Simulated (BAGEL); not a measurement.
# C2F6 (hexafluoroethane) at RI-MP2/6-31G(d) (density fitting with cc-pvqz-jkfit, spherical functions)

What is the energy change on altering one bond length of C2F6 (hexafluoroethane) at RI-MP2/6-31G* (density fitting with cc-pvqz-jkfit, spherical functions)? 

The calculation is run with BAGEL 1.2.2.

2 further runs of the same task are left out: 2 that didn't finish.

**1. The molecule**

C2F6: 8 atoms, total charge 0, spin state singlet. SMILES: `FC(F)(F)C(F)(F)F`. The coordinates come from a PBE0-D4/def2-TZVP relaxation.

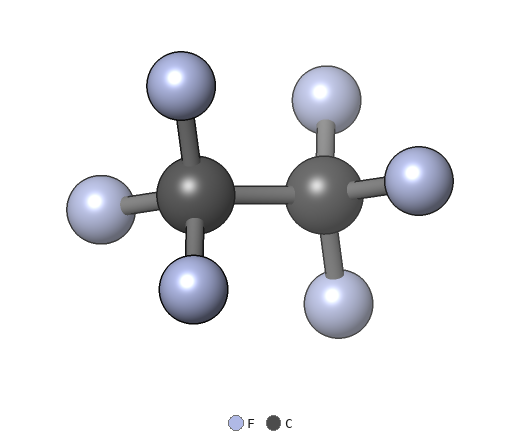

Viewed from a chosen angle; fluorine light blue, carbon dark grey.

**2. A single-point energy at RI-MP2/6-31G(d) (density fitting with cc-pvqz-jkfit, spherical functions)**

The input, mp2.json:

```json
{ "bagel" : [

{
  "title" : "molecule",
  "basis" : "6-31gs.json",
  "df_basis" : "cc-pvqz-jkfit",
  "angstrom" : "true",
  "geometry" : [
    { "atom" : "F", "xyz" : [    1.065570,   -0.767260,    1.152000 ] },
    { "atom" : "C", "xyz" : [    0.662650,   -0.397300,   -0.054910 ] },
    { "atom" : "F", "xyz" : [    1.596070,    0.361280,   -0.610920 ] },
    { "atom" : "F", "xyz" : [    0.478560,   -1.476610,   -0.801220 ] },
    { "atom" : "C", "xyz" : [   -0.662670,    0.397270,    0.054890 ] },
    { "atom" : "F", "xyz" : [   -0.477000,    1.479670,    0.796360 ] },
    { "atom" : "F", "xyz" : [   -1.068680,    0.762200,   -1.152500 ] },
    { "atom" : "F", "xyz" : [   -1.594500,   -0.359250,    0.616310 ] }
  ]
},
{
  "title" : "hf"
},
{
  "title" : "mp2",
  "ncore" : 8
}

]}
```

The basis set 6-31G* is read from a file made from the Basis Set Exchange's data (not shown).

Command:

```
$ BAGEL_NUM_THREADS=1 BAGEL mp2.json > mp2.out
```

The log of the run:

```text
* using 1 threads per process

  ===============================================================
  ===============================================================

  *** Geometry ***

  { "atom" : "F", "xyz" : [      2.013635,     -1.449911,      2.176964 ] },
  { "atom" : "C", "xyz" : [      1.252227,     -0.750788,     -0.103765 ] },
  { "atom" : "F", "xyz" : [      3.016135,      0.682720,     -1.154471 ] },
  { "atom" : "F", "xyz" : [      0.904347,     -2.790388,     -1.514086 ] },
  { "atom" : "C", "xyz" : [     -1.252265,      0.750731,      0.103727 ] },
  { "atom" : "F", "xyz" : [     -0.901399,      2.796171,      1.504902 ] },
  { "atom" : "F", "xyz" : [     -2.019513,      1.440349,     -2.177909 ] },
  { "atom" : "F", "xyz" : [     -3.013168,     -0.678884,      1.164657 ] },

  Number of auxiliary basis functions:      848

  Since a DF basis is specified, we compute 2- and 3-index integrals:
    o Being stored without compression. Storage requirement is 0.085 GB

  Number of basis functions:      112
  Number of electrons      :       66

    * METHOD: MOLECULE                             1.30

  *** RHF ***

  === Nuclear Repulsion ===
   464.0424118591

      * DIIS with orbital gradients will be used.

  === RHF iteration (6-31gs.json) ===
      0       -671.90427455          0.02490746           0.24
      1       -672.17632377          0.01772390           0.27
      2       -672.37419937          0.00115170           0.24
      3       -672.37639117          0.00019393           0.22
      4       -672.37645942          0.00006004           0.23
      5       -672.37646697          0.00001238           0.23
      6       -672.37646720          0.00000188           0.22
      7       -672.37646721          0.00000042           0.25
      8       -672.37646721          0.00000019           0.23
      9       -672.37646721          0.00000004           0.25
     10       -672.37646721          0.00000001           0.30
    * SCF iteration converged.

    * Permanent dipole moment:
           (    0.000058,     0.000082,     0.000069) a.u.

    * METHOD: HF                                   3.13

  *** RHF ***

  === Nuclear Repulsion ===
   464.0424118591

      * DIIS with orbital gradients will be used.

  === RHF iteration (6-31gs.json) ===
      0       -672.37646721          0.00000000           0.30
    * SCF iteration converged.

    * Permanent dipole moment:
           (    0.000058,     0.000082,     0.000069) a.u.

  === DF-MP2 calculation ===

    * freezing 8 orbitals
    * 3-index integral transformation done
    * assembly done

      MP2 correlation energy:   -1.2562530021      0.35

      MP2 total energy:       -673.6327202116

    * METHOD: MP2                                  1.00

  ===============================================================
```

Run time: 7.8 s. Hardware: 1 thread of Intel Xeon 6975P-C (Granite Rapids), shared host; peak memory 0.27 GiB.

**3. The distorted shape, same level**

The input, calc.json:

```json
{ "bagel": [

{
  "title": "molecule",
  "basis": "6-31gs.json",
  "df_basis": "cc-pvqz-jkfit",
  "angstrom": true,
  "geometry": [
    { "atom": "F", "xyz": [       1.157617,      -0.227594,       1.525163 ] },
    { "atom": "C", "xyz": [       0.754697,       0.142366,       0.318253 ] },
    { "atom": "F", "xyz": [       1.688117,       0.900946,      -0.237757 ] },
    { "atom": "F", "xyz": [       0.478560,      -1.476610,      -0.801220 ] },
    { "atom": "C", "xyz": [      -0.570623,       0.936936,       0.428053 ] },
    { "atom": "F", "xyz": [      -0.384953,       2.019336,       1.169523 ] },
    { "atom": "F", "xyz": [      -0.976633,       1.301866,      -0.779337 ] },
    { "atom": "F", "xyz": [      -1.502453,       0.180416,       0.989473 ] }
  ]
},

{ "title": "hf" },

{ "title": "mp2", "ncore": 8 }

]}
```

The basis set 6-31G* is read from a file made from the Basis Set Exchange's data (not shown).

Command:

```
$ BAGEL_NUM_THREADS=1 BAGEL calc.json > calc.out
```

The log of the run:

```text
* using 1 threads per process

  ===============================================================
  ===============================================================

  *** Geometry ***

  { "atom" : "F", "xyz" : [      2.187579,     -0.430090,      2.882140 ] },
  { "atom" : "C", "xyz" : [      1.426171,      0.269033,      0.601411 ] },
  { "atom" : "F", "xyz" : [      3.190079,      1.702541,     -0.449296 ] },
  { "atom" : "F", "xyz" : [      0.904347,     -2.790388,     -1.514086 ] },
  { "atom" : "C", "xyz" : [     -1.078321,      1.770552,      0.808903 ] },
  { "atom" : "F", "xyz" : [     -0.727456,      3.815992,      2.210078 ] },
  { "atom" : "F", "xyz" : [     -1.845569,      2.460170,     -1.472733 ] },
  { "atom" : "F", "xyz" : [     -2.839225,      0.340937,      1.869833 ] },

  Number of auxiliary basis functions:      848

  Since a DF basis is specified, we compute 2- and 3-index integrals:
    o Being stored without compression. Storage requirement is 0.085 GB

  Number of basis functions:      112
  Number of electrons      :       66

    * METHOD: MOLECULE                             1.69

  *** RHF ***

  === Nuclear Repulsion ===
   440.5641253461

      * DIIS with orbital gradients will be used.

  === RHF iteration (6-31gs.json) ===
      0       -671.58545459          0.02753876           0.44
      1       -671.70715085          0.02628425           0.41
      2       -672.21691769          0.00281345           0.47
      3       -672.22512015          0.00125349           0.42
      4       -672.22727925          0.00025479           0.41
      5       -672.22744663          0.00009844           0.39
      6       -672.22747037          0.00003942           0.25
      7       -672.22747482          0.00001276           0.29
      8       -672.22747515          0.00000512           0.36
      9       -672.22747520          0.00000212           0.36
     10       -672.22747521          0.00000109           0.35
     11       -672.22747522          0.00000044           0.36
     12       -672.22747522          0.00000027           0.36
     13       -672.22747522          0.00000015           0.30
     14       -672.22747522          0.00000006           0.26
     15       -672.22747522          0.00000003           0.27
     16       -672.22747522          0.00000001           0.35
     17       -672.22747522          0.00000001           0.35
    * SCF iteration converged.

    * Permanent dipole moment:
           (   -0.115498,    -0.936415,    -0.634098) a.u.

    * METHOD: HF                                   7.12

  *** RHF ***

  === Nuclear Repulsion ===
   440.5641253461

      * DIIS with orbital gradients will be used.

  === RHF iteration (6-31gs.json) ===
      0       -672.22747522          0.00000001           0.37
    * SCF iteration converged.

    * Permanent dipole moment:
           (   -0.115498,    -0.936416,    -0.634099) a.u.

  === DF-MP2 calculation ===

    * freezing 8 orbitals
    * 3-index integral transformation done
    * assembly done

      MP2 correlation energy:   -1.2949118130      0.41

      MP2 total energy:       -673.5223870290

    * METHOD: MP2                                  1.15

  ===============================================================
```

It took 12 s on 1 thread of Intel Xeon 6975P-C (Granite Rapids), shared host; peak memory 0.27 GiB.

**4. What came out**

Level: RI-MP2/6-31G* (density fitting with cc-pvqz-jkfit, spherical functions), 8 core orbitals frozen.

| quantity | value |
| --- | --- |
| first shape: total energy | -673.63272 Eh |
| first shape: correlation energy (8 core orbitals frozen) | -1256.3 mEh |
| distorted shape: total energy | -673.52239 Eh |
| distorted shape: correlation energy (8 core orbitals frozen) | -1294.9 mEh |
| energy change with the C2–F4 bond stretched from 1.325 to 1.988 Å | 3.002 eV |

One bond (distorted shape) is far stretched, which a spin-restricted single reference describes badly; perturbation theory on it can break down and give far too much correlation. With the C2–F4 bond stretched from 1.325 to 1.988 Å the energy rises by 3.00 eV (69 kcal/mol). The first shape isn't relaxed at this level, so the change isn't measured from a minimum. A restricted reference can't describe the breaking bond well at this length.
